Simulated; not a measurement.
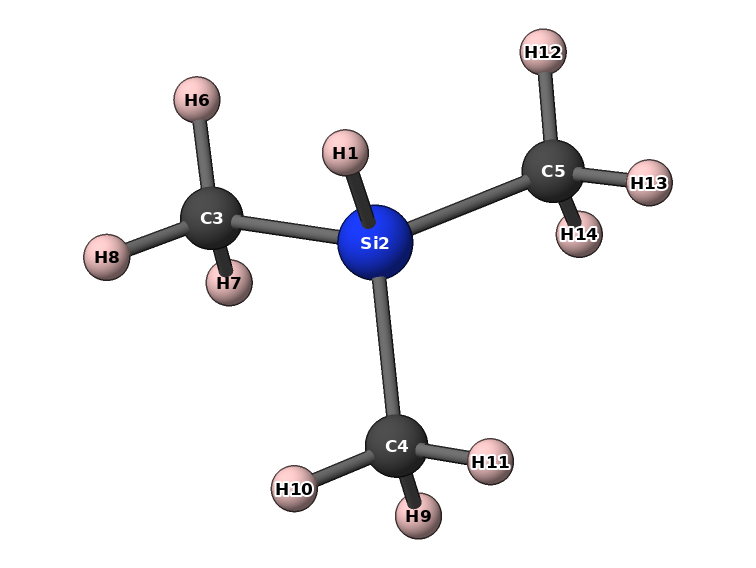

The questions are on Mulliken charges. The computed structure is the end point of a PBE0-D4/def2-TZVP optimisation. Method: RKS PBE0-D4/def2-TZVP.

List the Mulliken charges.

```json
{"atom": "H1", "value (e)": "−0.05"}
{"atom": "Si2", "value (e)": "0.32"}
{"atom": "C3", "value (e)": "−0.49"}
{"atom": "C4", "value (e)": "−0.49"}
{"atom": "C5", "value (e)": "−0.49"}
{"atom": "H6", "value (e)": "0.14"}
{"atom": "H7", "value (e)": "0.13"}
{"atom": "H8", "value (e)": "0.14"}
{"atom": "H9", "value (e)": "0.13"}
{"atom": "H10", "value (e)": "0.14"}
{"atom": "H11", "value (e)": "0.14"}
{"atom": "H12", "value (e)": "0.14"}
{"atom": "H13", "value (e)": "0.14"}
{"atom": "H14", "value (e)": "0.13"}
```

Mulliken values depend strongly on the basis set and can even reverse the polarity of a bond.

The PBE0-D4/def2-TZVP vibrational analysis behind this (14 atoms in its input) took 69 s of wall time on one NVIDIA H100 GPU, with 11 threads of AMD EPYC 7R13. The host was shared with other jobs. The program was a development build.
